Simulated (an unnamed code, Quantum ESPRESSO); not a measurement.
# alpha-In2Te3 ferroelectric layer, 1 layer: simulated STM images, part 3 of 4

Wanted: constant-height and constant-current maps of alpha-In2Te3 ferroelectric layer, 1 layer.

Quantum ESPRESSO 7.5; plane-wave DFT, PBE, GBRV ultrasoft pseudopotentials; geometry and cross-check by the unnamed code with PAW datasets.

So far. Step 2 (Geometry from the unnamed code): The relaxation lowers the energy by 28 meV an atom. Step 4 (Potential by pp.x): The vacuum slopes by 61 meV/Å, alike on both sides: the field of the images of an uncorrected polar slab, so these levels are no clean work functions.

## Step 6: Image for the window -1 to 0 eV

Level of this step: Tersoff-Hamann image from the integrated local DOS; plane-wave DFT, PBE, GBRV ultrasoft pseudopotentials (Quantum ESPRESSO).

plot_num = 10 sums |ψ|² between emin and emax. In the Tersoff-Hamann picture the current is taken as proportional to this sum, best at low bias; filled states show at negative sample bias.

File ildos0.in:

```
&inputpp
  prefix = 'nscf'
  outdir = './out'
  filplot = 'ildos0.dat'
  plot_num = 10
  emin = -1.0151
  emax = -0.0151
/
```

On the command line:

```bash
OMP_NUM_THREADS=1 mpirun -n 4 pp.x -in ildos0.in > ildos0.out
```

Numbers of over 12 decimals in the logs are rounded to 6 here.

The program printed:

```text
[banner, memory and clock lines left out]
Program POST-PROC v.7.5 starts

          URL

     ./out/nscf.save/

     IMPORTANT: XC functional enforced from input :
     Exchange-correlation= PBE
                           (   1   4   3   4   0   0   0)
     Any further DFT definition will be discarded
     Please, verify this is what you really want

     negative rho (up, down):  1.185E-04 0.000E+00

     Calling punch_plot, plot_num =  10
     Writing data to file  ildos0.dat
     Message from routine chdens:
     namelist plot not found or invalid, exiting
```

This step gave:

| Property | Result |
| --- | --- |
| corrugation, -1 to 0 eV, current set at 2.5 Å | 1.108 Å |
| corrugation, -1 to 0 eV, current set at 3.5 Å | 0.6428 Å |
| decay constant κ of the states from -1 to 0 eV (the density falls as exp(−2κz)) | 1.327 Å⁻¹ |

Window -1 to 0 eV. Planar mean of the window's density against height over the top atom:

| height over the top atom (Å) | planar mean of the window's density (e/Å³) |
| --- | --- |
| 1.50 | 0.00657 |
| 1.70 | 0.00410 |
| 1.90 | 0.00251 |
| 2.10 | 0.00151 |
| 2.30 | 9.1e-4 |
| 2.50 | 5.4e-4 |
| 2.70 | 3.2e-4 |
| 2.90 | 1.9e-4 |
| 3.10 | 1.1e-4 |
| 3.30 | 6.6e-5 |
| 3.50 | 3.9e-5 |
| 3.70 | 2.3e-5 |
| 3.90 | 1.3e-5 |
| 4.10 | 7.7e-6 |
| 4.30 | 4.5e-6 |
| 4.50 | 2.6e-6 |
| 4.70 | 1.5e-6 |
| 4.90 | 8.8e-7 |

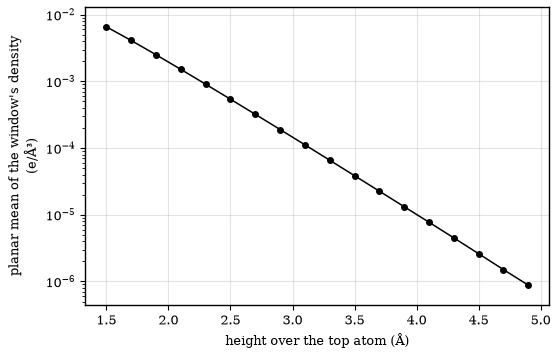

Planar mean of the window's density against height over the top atom.

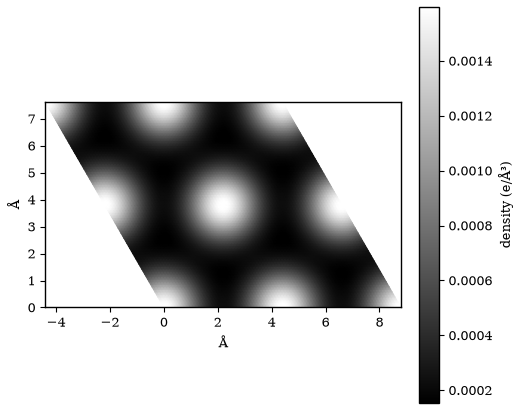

Density over a1 and a2. Window -1 to 0 eV about the Fermi level; constant height, 2.5 Å over the top atom. The cell is repeated, with its origin at the lower left corner.

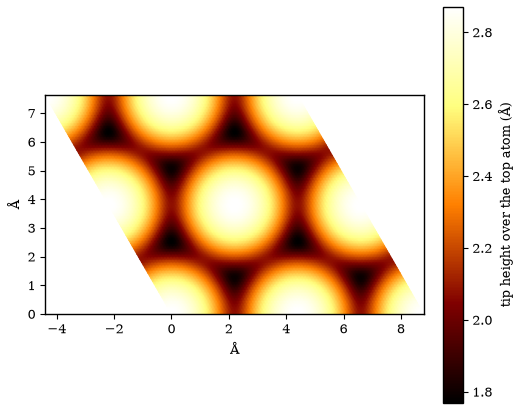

Tip height over the top atom over a1 and a2. Window -1 to 0 eV about the Fermi level; constant current, set by the mean density at 2.5 Å. The cell is repeated, with its origin at the lower left corner.

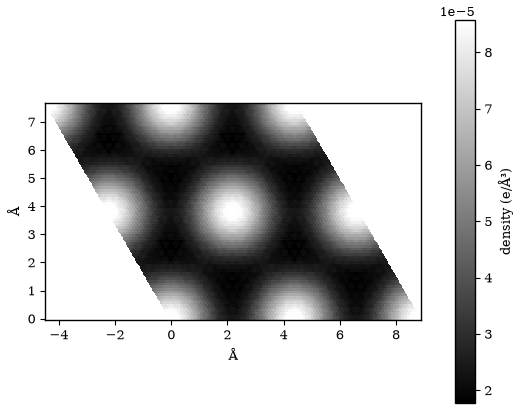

Density over a1 and a2. Window -1 to 0 eV about the Fermi level; constant height, 3.5 Å over the top atom. The cell is repeated, with its origin at the lower left corner.

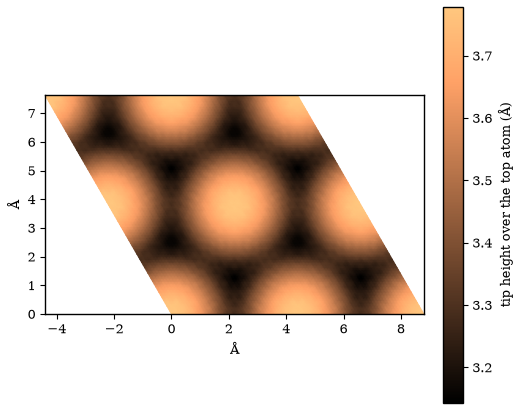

Tip height over the top atom over a1 and a2. Window -1 to 0 eV about the Fermi level; constant current, set by the mean density at 3.5 Å. The cell is repeated, with its origin at the lower left corner.

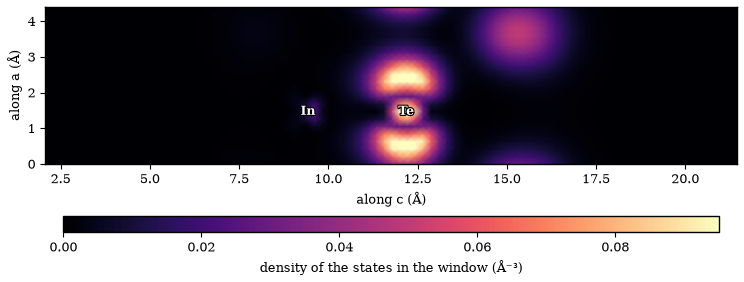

Density of the states in the window in the ca plane at fractional y = 0.667, with atoms of In and Te within 0.2 Å of it. The far vacuum is left out of the map.

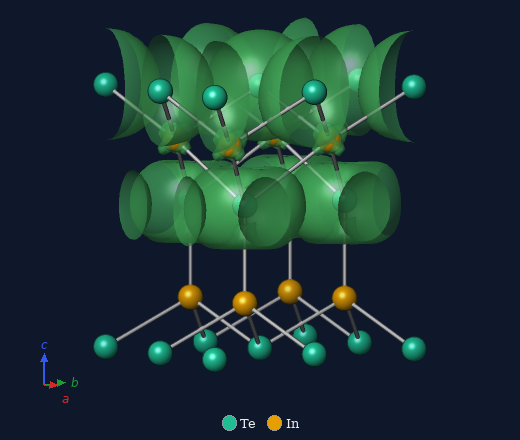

Surface of density of the states in the window = 0.023 Å⁻³, which holds about 70 % of the integral of its size. 2×2×1 cells are drawn. Bonds to atoms that aren't drawn are left out.

Shared out to the nearest atoms, the density of the states in the window has 89 % on Te; its largest share on one atom is 45 % (Te3), and it takes 2 of the 5 atoms to pass 80 %.

## Step 7: States from 0 to 1 eV

File ildos1.in:

```
&inputpp
  prefix = 'nscf'
  outdir = './out'
  filplot = 'ildos1.dat'
  plot_num = 10
  emin = -0.0151
  emax = 0.9849
/
```

On the command line:

```bash
OMP_NUM_THREADS=1 mpirun -n 4 pp.x -in ildos1.in > ildos1.out
```

This step gave:

```
corrugation, 0 to 1 eV, current set at 2.5 Å                                   : 0.8681 Å
corrugation, 0 to 1 eV, current set at 3.5 Å                                   : 0.4741 Å
decay constant κ of the states from 0 to 1 eV (the density falls as exp(−2κz)) : 1.128 Å⁻¹
```

Window 0 to 1 eV. The planar mean of the window's density by height over the top atom:

| height over the top atom (Å) | planar mean of the window's density (e/Å³) |
| --- | --- |
| 1.50 | 0.00263 |
| 1.70 | 0.00174 |
| 1.90 | 0.00114 |
| 2.10 | 7.3e-4 |
| 2.30 | 4.7e-4 |
| 2.50 | 3.0e-4 |
| 2.70 | 1.9e-4 |
| 2.90 | 1.2e-4 |
| 3.10 | 7.8e-5 |
| 3.30 | 5.0e-5 |
| 3.50 | 3.2e-5 |
| 3.70 | 2.0e-5 |
| 3.90 | 1.3e-5 |
| 4.10 | 8.2e-6 |
| 4.30 | 5.2e-6 |
| 4.50 | 3.3e-6 |
| 4.70 | 2.2e-6 |
| 4.90 | 1.4e-6 |

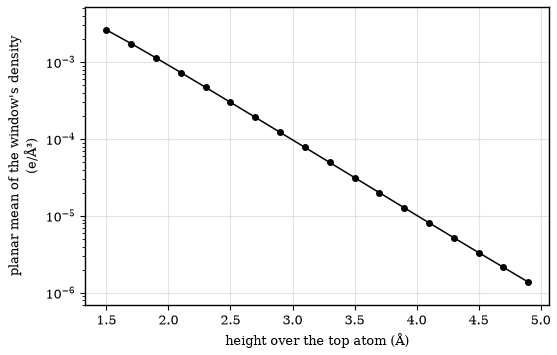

Planar mean of the window's density against height over the top atom.

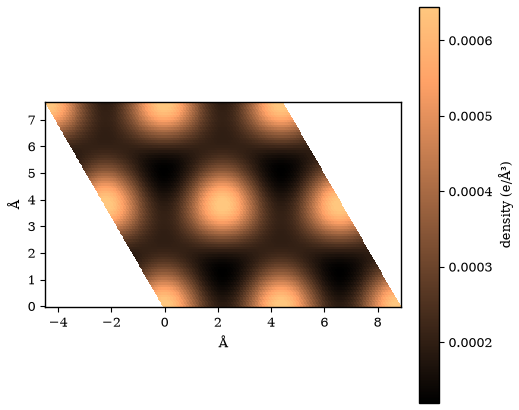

Density over a1 and a2. Window 0 to 1 eV about the Fermi level; constant height, 2.5 Å over the top atom. The cell is repeated, with its origin at the lower left corner.

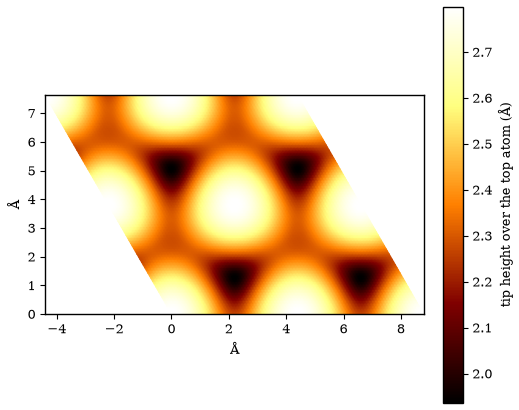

Tip height over the top atom over a1 and a2. Window 0 to 1 eV about the Fermi level; constant current, set by the mean density at 2.5 Å. The cell is repeated, with its origin at the lower left corner.

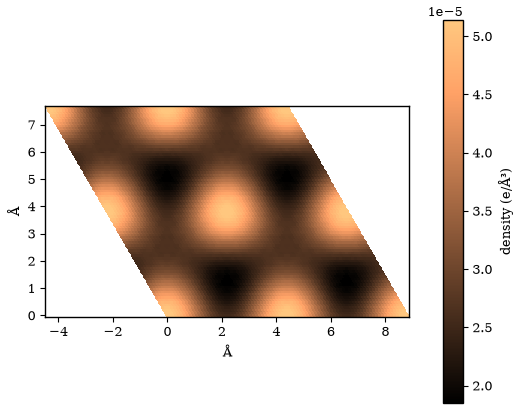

Density over a1 and a2. Window 0 to 1 eV about the Fermi level; constant height, 3.5 Å over the top atom. The cell is repeated, with its origin at the lower left corner.

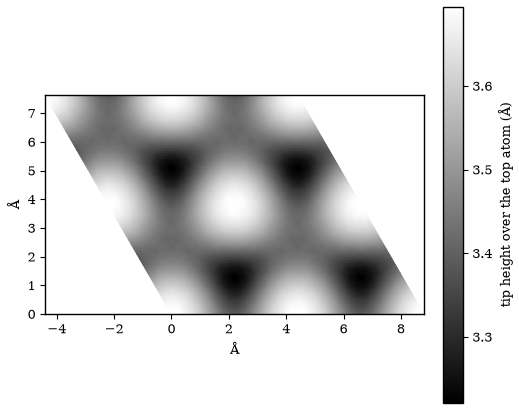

Tip height over the top atom over a1 and a2. Window 0 to 1 eV about the Fermi level; constant current, set by the mean density at 3.5 Å. The cell is repeated, with its origin at the lower left corner.

## Step 8: Image for the window -0.3 to 0 eV

File ildos2.in:

```
&inputpp
  prefix = 'nscf'
  outdir = './out'
  filplot = 'ildos2.dat'
  plot_num = 10
  emin = -0.3151
  emax = -0.0151
/
```

On the command line:

```bash
OMP_NUM_THREADS=1 mpirun -n 4 pp.x -in ildos2.in > ildos2.out
```

Window -0.3 to 0 eV. The planar mean of the window's density stays at 0 e/Å³ for height over the top atom from 1.5 to 4.9 Å.

The density is 0 e/Å³ all over the map of a1 and a2.

## Step 9: Image for the window 0 to 2.2 eV

File ildos3.in:

```
&inputpp
  prefix = 'nscf'
  outdir = './out'
  filplot = 'ildos3.dat'
  plot_num = 10
  emin = -0.0151
  emax = 2.1849
/
```

On the command line:

```bash
OMP_NUM_THREADS=1 mpirun -n 4 pp.x -in ildos3.in > ildos3.out
```

This step gave:

| Item | Value |
| --- | --- |
| corrugation, 0 to 2.2 eV, current set at 2.5 Å | 0.6742 Å |
| corrugation, 0 to 2.2 eV, current set at 3.5 Å | 0.3472 Å |
| decay constant κ of the states from 0 to 2.2 eV (the density falls as exp(−2κz)) | 1.081 Å⁻¹ |

Window 0 to 2.2 eV. The planar mean of the window's density by height over the top atom:

| height over the top atom (Å) | planar mean of the window's density (e/Å³) |
| --- | --- |
| 1.50 | 0.00650 |
| 1.70 | 0.00430 |
| 1.90 | 0.00281 |
| 2.10 | 0.00182 |
| 2.30 | 0.00118 |
| 2.50 | 7.6e-4 |
| 2.70 | 4.9e-4 |
| 2.90 | 3.2e-4 |
| 3.10 | 2.1e-4 |
| 3.30 | 1.3e-4 |
| 3.50 | 8.7e-5 |
| 3.70 | 5.7e-5 |
| 3.90 | 3.7e-5 |
| 4.10 | 2.4e-5 |
| 4.30 | 1.6e-5 |
| 4.50 | 1.0e-5 |
| 4.70 | 6.8e-6 |
| 4.90 | 4.5e-6 |

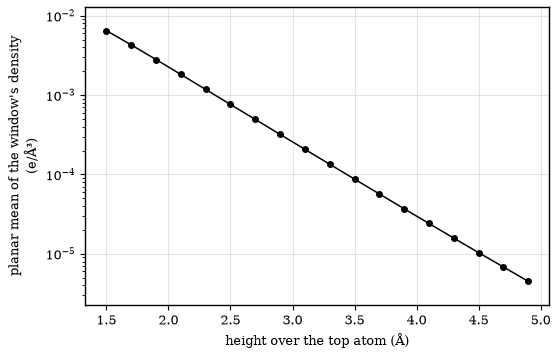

Planar mean of the window's density, plotted against height over the top atom.

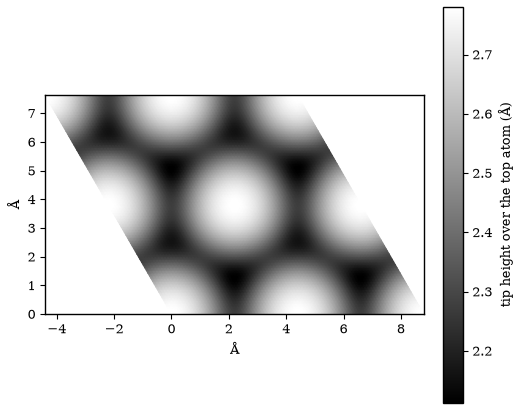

Tip height over the top atom over a1 and a2. Window 0 to 2.2 eV about the Fermi level; constant current, set by the mean density at 2.5 Å. The cell is repeated, with its origin at the lower left corner.

## Step 10: The same in the unnamed code

As a check, the same structure is run in the unnamed code.

Level of this step: plane-wave DFT, PBE, unnamed-code PAW (unnamed code).

File input.yaml:

```yaml
crystal:
  lattice:
    - [4.4, 0.0, 0.0]
    - [-2.2, 3.8105117767, 0.0]
    - [0.0, 0.0, 23.3523847121]
  atoms:
    - { symbol: Te, position: [0.0, 0.0, 0.345584891] }
    - { symbol: In, position: [0.3333333333, 0.6666666667, 0.4038718886] }
    - { symbol: Te, position: [0.3333333333, 0.6666666667, 0.52210029] }
    - { symbol: In, position: [0.6666666667, 0.3333333333, 0.5988933457] }
    - { symbol: Te, position: [0.0, 0.0, 0.6618134095] }
kpoints:
  mp_grid: { grid: [18, 18, 1] }
hamiltonian:
  xc: pbe
scf:
  occupations: { method: fermi_dirac, width: 0.05 }
  convergence: { dr2_threshold: 1.0e-08 }
output:
  band_densities:
    - { e_range: [-1.0, 0.0] }
    - { e_range: [0.0, 1.0] }
    - { e_range: [-0.3, 0.0] }
    - { e_range: [0.0, 2.2] }
  write_potential: true
  write_density: true
  volumetric_format: npy
```

On the command line:

```bash
dft run input.yaml --threads 4 --pin off --max-ram 8192MiB --backend cpu --events-out ev --progress --plain --runs-dir out
```

The program printed:

```text
[...]
Crystal: 5 atoms, lattice volume = 391.532 Å³
Basis set: ecut = 420 eV, 7729 PW (Γ)
Bands: 45, of which v1, the nominal top of the filled ones, is band 37 counted from 1 (36 counted from 0)
Symmetry: 6 space group operations
[...]
k-points: 37 of 324 (time reversal used)
[...]
SCF iter   1: F=—  HF=-32136.937462 eV  |F-HF|=—  |Δ(HF+E_count)|=         —  Δρ=1.38e-3  dr2=1.55e-1  ethr=1.77e-3  ⟨swp⟩=8.0  Hψ=7296  notcnv=0  defer=24
[...]
SCF iter  10: F=-32136.917369 eV  HF=-32136.917369 eV  |F-HF|=3.97e-10  |Δ(HF+E_count)|=   1.24e-8  Δρ=4.39e-7  dr2=1.70e-9  ethr=1.35e-11  ⟨swp⟩=12.9  Hψ=5366  notcnv=0
SCF 1 converged in 10 iterations: F = -32136.917369 eV  dr2 = 1.70e-9
[...]
NSCF: frozen V_eff on 5 k-points
WARN: The output density's exchange-correlation potential varies sharply where the density is thin. Do not read a vacuum level from v_tot or v_xc, or from such a field of the output density. On a cell that repeats whose density bears no net charge and no dipole along the vacuum's axis use v_es (v_loc + v_h of the components); under efield.dipole_correction with no amplitude use v_es + v_field, which holds any externa [...]
SCF converged after 10 iterations
Free energy (F): -32136.917369 eV
[...]
Internal energy: -32136.917317 eV  (E = F + TS)
E sigma→0 (E₀):  -32136.917343 eV
Entropy (-TS):   -0.000052 eV (-0.010 meV/atom)
Fermi energy:    0.722549 eV
[...]
--- Band table (eV; the first three rows and the last of 37) ---
  k-point 0: bands = [... 33 lower, -0.0280, -0.0280, 0.1881, 0.1881, 0.9754, 1.6935, 3.2938, 3.9126, ... 4 higher]
  k-point 1: bands = [... 33 lower, -0.2690, -0.1407, 0.1082, 0.2501, 1.1531, 1.8654, 3.4453, 3.7744, ... 4 higher]
  k-point 2: bands = [... 33 lower, -0.5838, -0.3473, -0.1356, 0.3143, 1.4695, 2.1644, 3.5038, 3.8008, ... 4 higher]
  k-point 36: bands = [... 33 lower, -1.8796, -1.6008, -1.2449, -0.0689, 1.8814, 2.0321, 3.6026, 4.4062, ... 4 higher]
--- Band densities, each state counted as filled ---
  window                                       electrons  max residual (eV)  cut levels
  e_range: [-1, 0]                              2.314815             1.3e-5           0
  e_range: [0, 1]                               1.493827             4.8e-4           0
  e_range: [-0.3, 0]                            0.000000                  -           0
  e_range: [0, 2.2]                             4.240741             5.0e-4           0
```

Run time: 20 s. Hardware: 4 threads; peak memory 1.1 GiB; 77 s of CPU time.

Read from the output:

| Quantity | Value |
| --- | --- |
| free energy | -32136.9174 eV |
| Fermi energy | 0.7225 eV |
| gap by band count | 0.6421 eV |
| corrugation, -1 to 0 eV, current set at 2.5 Å | 1.136 Å |
| corrugation, -1 to 0 eV, current set at 3.5 Å | 0.6349 Å |
| decay constant κ of the states from -1 to 0 eV (the density falls as exp(−2κz)) | 1.348 Å⁻¹ |
| apparent barrier height (κ/0.512)², -1 to 0 eV | 6.926 eV |
| corrugation, 0 to 1 eV, current set at 2.5 Å | 0.8301 Å |
| corrugation, 0 to 1 eV, current set at 3.5 Å | 0.4573 Å |
| decay constant κ of the states from 0 to 1 eV (the density falls as exp(−2κz)) | 1.124 Å⁻¹ |
| apparent barrier height (κ/0.512)², 0 to 1 eV | 4.812 eV |
| corrugation, 0 to 2.2 eV, current set at 2.5 Å | 0.6702 Å |
| corrugation, 0 to 2.2 eV, current set at 3.5 Å | 0.3543 Å |
| decay constant κ of the states from 0 to 2.2 eV (the density falls as exp(−2κz)) | 1.071 Å⁻¹ |

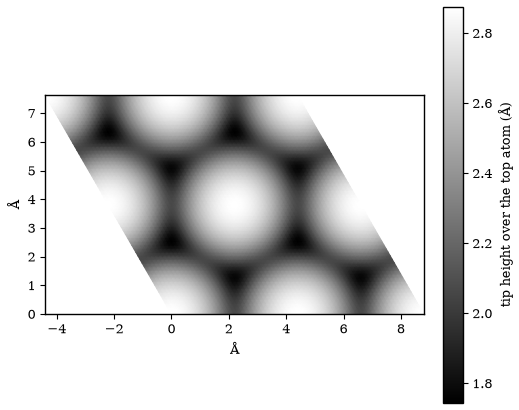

Tip height over the top atom over a1 and a2. Window -1 to 0 eV about the Fermi level; constant current, set by the mean density at 2.5 Å. The cell is repeated, with its origin at the lower left corner.

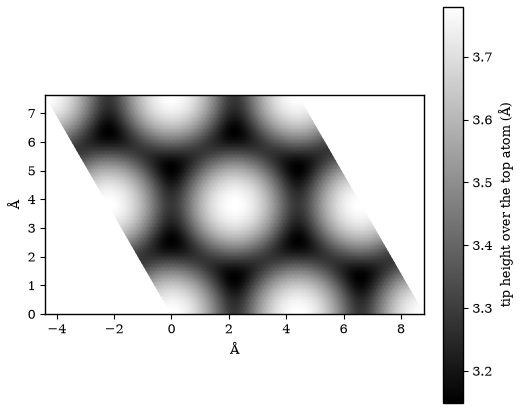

Tip height over the top atom over a1 and a2. Window -1 to 0 eV about the Fermi level; constant current, set by the mean density at 3.5 Å. The cell is repeated, with its origin at the lower left corner.

(Continued in part 4 of 4.)

[Logs are printed without paths, hosts, clocks, repeated set-up lines and the standing remarks that a program may print on its own settings, such as how far it seeks lower states.]

[Hosts, paths, dates, database ids (printed as entryN), source tags and the programs' standing remarks are cut or masked in the printed files.]

[Maps of the electrostatic potential energy from the unnamed code leave out the sawtooth potential of an applied field or a dipole correction, so their vacuum need not be flat; planar profiles and work functions include it.]
